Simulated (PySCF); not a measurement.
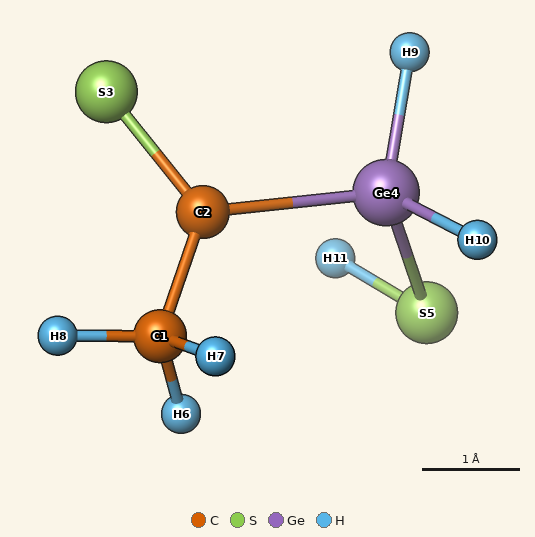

Fig. 1: The structure as given in the input (ball-and-stick view, seen at a tilt; atoms are numbered from 1 in the order of the input). Sticks mark near contacts.

# Run report: C$_{2}$H$_{6}$GeS$_{2}$, spin–spin coupling calculation

- system: C$_{2}$H$_{6}$GeS$_{2}$, SMILES C[C](=S)[GeH2][SH]
- method: wB97X/pcseg-1 indirect spin-spin coupling, non-relativistic, gas phase (PySCF 2.14.0)

Some settings of this run were made unusual or wrong on purpose. The geometry comes from this level: GFN2-xTB. Figures and captions count atoms from 1; the log counts them from 0 in places.

**Output**
```
final grid: 11592 points
cycle   1  E = -2952.8059573311  dE = -1.356e-01  |g| = 5.036e-01  |ddm| = 3.446e+00
cycle   2  E = -2952.8000009067  dE =  5.956e-03  |g| = 6.056e-01  |ddm| = 1.366e+00
cycle   3  E = -2952.8959151532  dE = -9.591e-02  |g| = 5.857e-02  |ddm| = 7.195e-01
cycle   4  E = -2952.8971277875  dE = -1.213e-03  |g| = 2.775e-02  |ddm| = 1.195e-01
cycle   5  E = -2952.8974202628  dE = -2.925e-04  |g| = 5.277e-03  |ddm| = 6.451e-02
cycle   6  E = -2952.8974440839  dE = -2.382e-05  |g| = 2.398e-03  |ddm| = 2.073e-02
cycle   7  E = -2952.8974483458  dE = -4.262e-06  |g| = 7.759e-04  |ddm| = 9.886e-03
cycle   8  E = -2952.8974487711  dE = -4.253e-07  |g| = 2.674e-04  |ddm| = 2.469e-03
cycle   9  E = -2952.8974488297  dE = -5.867e-08  |g| = 7.700e-05  |ddm| = 9.076e-04
cycle  10  E = -2952.8974488418  dE = -1.204e-08  |g| = 4.039e-05  |ddm| = 3.911e-04
cycle  11  E = -2952.8974488465  dE = -4.689e-09  |g| = 2.138e-05  |ddm| = 2.580e-04
cycle  12  E = -2952.8974488484  dE = -1.904e-09  |g| = 1.071e-05  |ddm| = 2.177e-04
cycle  13  E = -2952.8974488486  dE = -2.156e-10  |g| = 3.964e-06  |ddm| = 8.150e-05
converged SCF energy = -2952.8974488486

Indirect spin-spin couplings (Hz)
  i      j    bonds     total        FC       PSO       DSO        SD
  0 C    1 C    1     44.496    46.738    -2.545     0.303         -
  0 C    2 S    2     -1.190     1.071    -2.256    -0.006         -
  0 C    4 S    3      0.029     0.029     0.005    -0.005         -
  0 C    5 H    1    123.109   121.388     0.876     0.846         -
  0 C    6 H    1    122.848   121.104     0.913     0.831         -
  0 C    7 H    1    133.178   131.771     0.615     0.792         -
  0 C    8 H    3      2.486     3.006     0.154    -0.674         -
  0 C    9 H    3     -0.545    -0.542     0.037    -0.039         -
  1 C    2 S    1    -29.232    -4.221   -25.066     0.056         -
  1 C    4 S    2     -0.374     0.024    -0.387    -0.011         -
  1 C    5 H    2    -10.030   -10.106    -0.158     0.233         -
  1 C    6 H    2     -9.781    -9.823    -0.173     0.215         -
  1 C    7 H    2     -3.810    -3.453    -0.455     0.098         -
  1 C    8 H    2     11.514    12.084    -0.192    -0.378         -
  1 C    9 H    2      6.455     6.987    -0.059    -0.472         -
  1 C   10 H    3      0.858     0.685    -0.034     0.207         -
  2 S    5 H    3      3.638     4.399    -0.677    -0.084         -
  2 S    6 H    3      3.623     4.386    -0.676    -0.087         -
  2 S    7 H    3      1.091     2.064    -0.994     0.021         -
  2 S    8 H    3      0.513     0.545    -0.071     0.039         -
  2 S    9 H    3      1.689     2.034    -0.169    -0.177         -
  4 S    6 H    4     -0.153    -0.104     0.004    -0.053         -
  4 S    8 H    2      0.937     1.126    -0.023    -0.166         -
  4 S    9 H    2      7.720     7.825     0.018    -0.124         -
  4 S   10 H    1     25.048    20.941     3.943     0.164         -
  5 H    6 H    2    -16.977   -17.185     2.072    -1.865         -
  5 H    7 H    2     -8.399    -8.327     2.160    -2.231         -
  5 H    8 H    4     -1.813     0.469     0.558    -2.840         -
  5 H    9 H    4     -1.089    -0.892     0.144    -0.341         -
  5 H   10 H    5      0.334     0.018    -0.274     0.591         -
  6 H    7 H    2     -8.202    -8.091     2.183    -2.294         -
  6 H    8 H    4     -1.360     0.573     0.465    -2.398         -
  6 H    9 H    4      1.147     0.155    -0.431     1.423         -
  6 H   10 H    5     -0.593    -0.005     0.481    -1.068         -
  7 H    8 H    4      1.781     3.091     0.695    -2.005         -
  7 H    9 H    4     -0.687    -0.123     0.740    -1.304         -
  8 H    9 H    2     10.661    14.678     0.569    -4.585         -
  8 H   10 H    3      1.030     1.248     0.048    -0.266         -
  9 H   10 H    3      5.107     8.501     0.694    -4.088         -
```

The run was set up as follows.

**Input file**
```
{"job": {"kind": "j", "xc": "wB97X", "basis": "pcseg-1", "grid": 0, "scf": {"max_cycle": 85}}, "charge": 0, "multiplicity": 1}
C     -1.524776    -0.711904    -0.012080
C     -0.617274     0.329190    -0.543988
S     -0.846461     1.056215    -1.974030
Ge     0.990728     0.829877     0.513815
S      2.451148    -0.827740     0.510602
H     -0.958778    -1.630867     0.163096
H     -1.914493    -0.392014     0.957319
H     -2.350448    -0.915023    -0.691462
H      1.583861     2.070421    -0.104045
H      0.659140     1.068388     1.968180
H      2.532779    -0.873874    -0.813371
```

The first line tells a small driver script what to run in PySCF; the rest is the geometry in Å.

Launched with:
```bash
OMP_NUM_THREADS=1 python <driver script> task.json out
```

**What the run reported**

| quantity | value |
| --- | --- |
| outcome | converged |
| total energy | −2952.897449 hartree |
| HOMO | −8.79 eV |
| LUMO | −0.46 eV |
| dipole moment | 1.34 D |
| hardware | 1 CPU thread, shared host |
| wall time | 14 s |
| peak memory | 0.76 GiB |

Some settings of this run were drawn to be unusual or wrong; see grid = 0. It converged; results that depend on the unusual settings are not reference values. Spin–orbit coupling is left out, which matters for the heavy atoms.

Hardware: one thread of Intel Xeon Platinum 8488C. The machine was shared with other jobs.
